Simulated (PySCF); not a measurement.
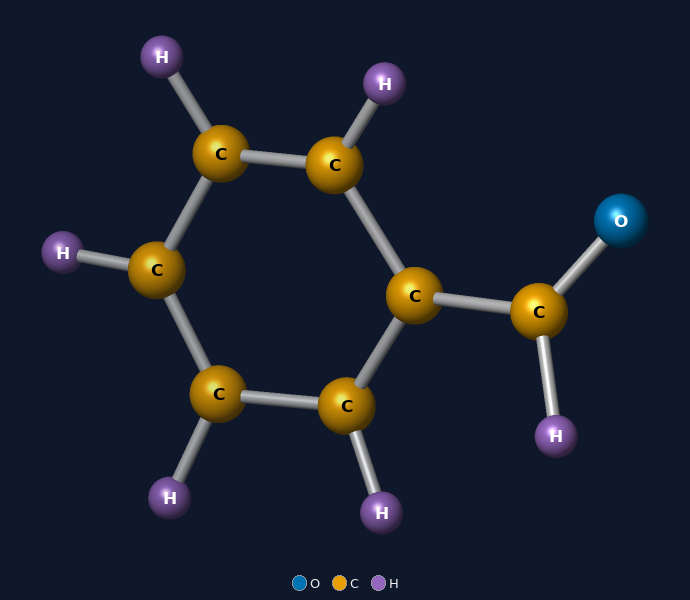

Geometry: a distorted geometry made from a computed GFN2-xTB structure, not a minimum. Properties computed with ωB97X-D/def2-SVPD, gas phase (PySCF 2.14.0). Excitations: vertical, linear response.

Question: Estimate the HOMO–LUMO gap.

Answer: 9.21 eV.

Question: Give the HOMO energy (Kohn–Sham orbital) at this level.

Answer: −9.51 eV.

Question: What is the dipole moment?

Answer: 3.37 D.

Question: What is the mean static polarisability?

Answer: 87.7 bohr³.

Time and hardware: the TDDFT wB97X-D/def2-SVPD run behind this (14 atoms in its input) took 38 s of wall time on one thread (processor not recorded).
